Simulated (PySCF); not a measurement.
# CH5CdNO (SMILES C[O][Cd][NH2]): levels of theory compared

Wanted: a comparison of 6 runs (HF/3-21G, HF/def2-SVPD, PBE0/def2-SVP, M06-2X/def2-SVPD, PBE0/def2-SVPD, CCSD(T)/def2-SVP) of CH5CdNO. Input form: a Python script.

Program for the calculation: PySCF 2.14.0.

2 further runs of the same task are left out: 2 set aside as unsound or not needed.

**1. The system as given**

CH5CdNO has 9 atoms, charge 0, and is taken as a singlet. SMILES: `C[O][Cd][NH2]`. The shape is that of a PBE0-D4/def2-TZVP optimisation.

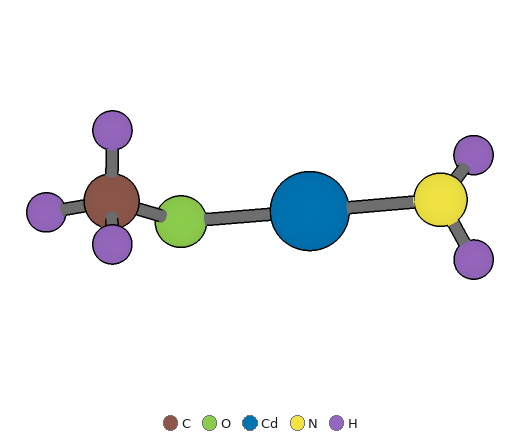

The structure, seen from a chosen angle (carbon brown, oxygen green, cadmium blue, nitrogen yellow, hydrogen purple).

**2. Energy and gradient at HF/3-21G (run 1)**

geometry.xyz reads:

```xyz
9

C     -0.816500    -0.072600     1.896000
O     -0.390400    -0.921500     0.870100
Cd     0.349000    -0.248000    -0.821700
N      1.099100     0.466900    -2.534400
H     -0.012300     0.561400     2.299000
H     -1.186400    -0.687400     2.726200
H     -1.640400     0.592900     1.597100
H      0.553400     0.170400    -3.335800
H      2.044500     0.138100    -2.696500
```

run.py reads:

```python
from pyscf import gto

mol = gto.Mole()
mol.atom = 'geometry.xyz'
mol.max_memory = 1860
mol.verbose = 4
mol.spin = 0
mol.basis = '3-21g'
mol.build()

hf = mol.RHF()
hf.conv_tol = 1e-10
hf.kernel()
if not hf.converged:
    hf = hf.newton().run(hf.mo_coeff, hf.mo_occ)

e_final = hf.e_tot
print(f'total energy: {e_final:.8f} hartree')
grad = hf.nuc_grad_method().kernel()
hf.analyze()
```

On the command line:

```console
$ OMP_NUM_THREADS=1 python run.py
```

Output:

```text
PySCF version 2.14.0

[... 91 lines left out ...]
MO #3   energy= -131.241841319381  occ= 2
[... 13 lines left out ...]
MO #17  energy= -11.1895785004541  occ= 2
[... 13 lines left out ...]
MO #31  energy= -0.580286291354417 occ= 2
[... 13 lines left out ...]
MO #45  energy= 0.346651979409712  occ= 0
[... 13 lines left out ...]
MO #59  energy= 1.37519166732223   occ= 0
[... 13 lines left out ...]
MO #73  energy= 3.43829252660564   occ= 0
[... 85 lines left out ...]
Dipole moment(X, Y, Z, Debye):  0.47949, -0.19886, -1.14224
```

Wall time 6.6 s (1 thread of Intel Xeon at 2.70GHz, shared host); peak memory 0.15 GiB.

**3. Energy and forces at HF/def2-SVPD (core potential) (run 2)**

calc.py reads:

```python
# C[O][Cd][NH2]
import pyscf.grad
from pyscf import gto, scf

mol = gto.Mole()
mol.atom = [
    ('C', (-0.816500, -0.072600, 1.896000)),
    ('O', (-0.390400, -0.921500, 0.870100)),
    ('Cd', (0.349000, -0.248000, -0.821700)),
    ('N', (1.099100, 0.466900, -2.534400)),
    ('H', (-0.012300, 0.561400, 2.299000)),
    ('H', (-1.186400, -0.687400, 2.726200)),
    ('H', (-1.640400, 0.592900, 1.597100)),
    ('H', (0.553400, 0.170400, -3.335800)),
    ('H', (2.044500, 0.138100, -2.696500)),
]
mol.ecp = {'Cd': 'def2-svp'}
mol.verbose = 3
mol.charge = 0
mol.max_memory = 1860
mol.basis = 'def2-svpd'
mol.build()

calc0 = scf.RHF(mol)
calc0.conv_tol = 1e-10
calc0.kernel()
if not calc0.converged:
    calc0 = calc0.newton().run(calc0.mo_coeff, calc0.mo_occ)

e_final = calc0.e_tot
print('E(%s) = %.9f' % ('HF', e_final))
grad = calc0.Gradients().kernel()
calc0.analyze()
```

On the command line:

```console
$ OMP_NUM_THREADS=1 python calc.py
```

Output:

```text
converged SCF energy = -336.770541786461
[... 31 lines left out ...]
MO #22  energy= -0.400431193808151 occ= 2
[... 22 lines left out ...]
MO #45  energy= 0.394006190956707  occ= 0
[... 22 lines left out ...]
MO #68  energy= 0.722278547745622  occ= 0
[... 22 lines left out ...]
MO #91  energy= 1.42750902099078   occ= 0
[... 22 lines left out ...]
MO #114 energy= 2.78437437577396   occ= 0
[... 22 lines left out ...]
MO #137 energy= 57.5053057317161   occ= 0
[... 10 lines left out ...]
Dipole moment(X, Y, Z, Debye):  0.46042,  0.06860, -1.08179
```

It took 43 s on 1 thread of Intel Xeon at 2.70GHz, shared host; peak memory 0.46 GiB.

Run 3 isn't shown in full; the table further down has it.

**4. Energy and gradient at M06-2X/def2-SVPD (core potential) (run 4)**

run.py reads:

```python
import pyscf.grad
from pyscf import gto, dft

mol = gto.Mole()
mol.atom = '''
C     -1.542961    -0.137194     3.582921
O     -0.737749    -1.741383     1.644251
Cd     0.659514    -0.468652    -1.552788
N      2.076998     0.882313    -4.789322
H     -0.023244     1.060892     4.344480
H     -2.241971    -1.298998     5.151771
H     -3.099907     1.120419     3.018082
H      1.045774     0.322009    -6.303748
H      3.863545     0.260971    -5.095646
'''
mol.max_memory = 1860
mol.charge = 0
mol.basis = 'def2-svpd'
mol.verbose = 4
mol.spin = 0
mol.ecp = {'Cd': 'def2-svp'}
mol.unit = 'bohr'
mol.build()

calc0 = dft.RKS(mol, xc='m06-2x')
calc0.conv_tol = 1e-10
calc0.grids.level = 5
calc0.kernel()
if not calc0.converged:
    calc0 = calc0.newton().run(calc0.mo_coeff, calc0.mo_occ)

energy = calc0.e_tot
print(f'total energy: {energy:.8f} hartree')
grad = calc0.Gradients().kernel()
calc0.analyze()
```

On the command line:

```console
$ OMP_NUM_THREADS=1 python run.py
```

Output:

```text
PySCF version 2.14.0

[... 118 lines left out ...]
MO #12  energy= -0.640663033902836 occ= 2
[... 24 lines left out ...]
MO #37  energy= 0.193867285982029  occ= 0
[... 24 lines left out ...]
MO #62  energy= 0.507460259198345  occ= 0
[... 24 lines left out ...]
MO #87  energy= 1.09910021031954   occ= 0
[... 24 lines left out ...]
MO #112 energy= 2.26611407253317   occ= 0
[... 24 lines left out ...]
MO #137 energy= 56.8528089078715   occ= 0
[... 149 lines left out ...]
Dipole moment(X, Y, Z, Debye):  0.46704,  0.13668, -1.09299
```

Run time: 2.3 min. Hardware: 1 thread of Intel Xeon at 2.70GHz, shared host; peak memory 1.5 GiB.

Run 5 isn't shown in full; the table further down has it.

**5. A single-point energy at CCSD(T)/def2-SVP (core potential) (run 6)**

input.py reads:

```python
# C[O][Cd][NH2]
from pyscf import gto, scf, cc

mol = gto.M(
    atom='''
C       -0.816500      -0.072600       1.896000
O       -0.390400      -0.921500       0.870100
Cd       0.349000      -0.248000      -0.821700
N        1.099100       0.466900      -2.534400
H       -0.012300       0.561400       2.299000
H       -1.186400      -0.687400       2.726200
H       -1.640400       0.592900       1.597100
H        0.553400       0.170400      -3.335800
H        2.044500       0.138100      -2.696500
''',
    max_memory=1860,
    verbose=4,
    charge=0,
    ecp={'Cd': 'def2-svp'},
    basis='def2-svp',
)

mf = scf.RHF(mol)
mf.conv_tol = 1e-10
mf.kernel()
if not mf.converged:
    mf = mf.newton().run(mf.mo_coeff, mf.mo_occ)

mycc = cc.CCSD(mf, frozen=3)
mycc.kernel()
e_t = mycc.ccsd_t()
etot = mycc.e_tot + e_t
print('E = %.10f Eh' % etot)
dip = mf.dip_moment()
pop, q = mf.mulliken_pop()
```

On the command line:

```console
$ OMP_NUM_THREADS=1 python input.py
```

Output:

```text
PySCF version 2.14.0

[... 69 lines left out ...]
converged SCF energy = -336.751253824687
[... 12 lines left out ...]
Init t2, MP2 energy = -337.637669934722  E_corr(MP2) -0.886416110034853
[... 14 lines left out ...]
CCSD converged
[... 3 lines left out ...]
Dipole moment(X, Y, Z, Debye):  0.49238,  0.08539, -1.15656
[... 108 lines left out ...]
charge of    8H =      0.12251
```

Run time: 2.5 min. Hardware: 1 thread of Intel Xeon at 2.70GHz, shared host; peak memory 0.82 GiB.

**6. The series**

```
run                              level  core potential  integration grid   energy (Eh)  dipole moment (D) of the reference  HOMO energy (eV)  LUMO energy (eV)  wall time
  1                           HF/3-21G               –                 –  -5608.948099                                1.25             -9.70              1.52      6.6 s
  2      HF/def2-SVPD (core potential)        def2-svp                 –   -336.770542                                1.18            -10.41              1.53       43 s
  3     PBE0/def2-SVP (core potential)        def2-svp                 5   -338.460034                                1.28             -6.79             -0.73       70 s
  4  M06-2X/def2-SVPD (core potential)        def2-svp                 5   -338.524330                                1.20             -8.49             -0.36    2.3 min
  5    PBE0/def2-SVPD (core potential)        def2-svp                 5   -338.481910                                1.19             -7.07             -0.99    1.8 min
  6  CCSD(T)/def2-SVP (core potential)        def2-svp                 –   -337.673593                                1.26            -10.22              1.99    2.5 min
```

**7. What came out**

| quantity | value |
| --- | --- |
| run 6: total energy | -337.67359 Eh |
| run 6: dipole moment (Hartree–Fock density) | 1.26 D |
| run 6: HOMO energy (Hartree–Fock orbitals) | -10.22 eV |
| run 6: LUMO energy (Hartree–Fock orbitals) | 1.99 eV |
| run 6: HOMO–LUMO gap (Hartree–Fock orbitals) | 12.21 eV |
| run 6: correlation energy (3 core orbitals frozen) | -922.3 mEh |
| run 6: (T) correction | -23.47 mEh |
| run 6: T1 diagnostic | 0.017 |

In words: Over runs 1, 2, 3, 4, 5 the dipole moment (its size) runs from 1.18 D (HF/def2-SVPD) to 1.28 D (PBE0/def2-SVP). The two ends differ in method and basis. Over runs 1, 2, 3, 4, 5 the HOMO–LUMO gap runs from 6.06 eV (PBE0/def2-SVP) to 11.94 eV (HF/def2-SVPD). Totals of different functionals can't be ranked against each other. Some runs of one species differ in core potentials or relativity; totals across that change don't compare. In run 1 relativity is left out where basis or elements ask for it. All runs together took 8.5 min, the longest 2.5 min.
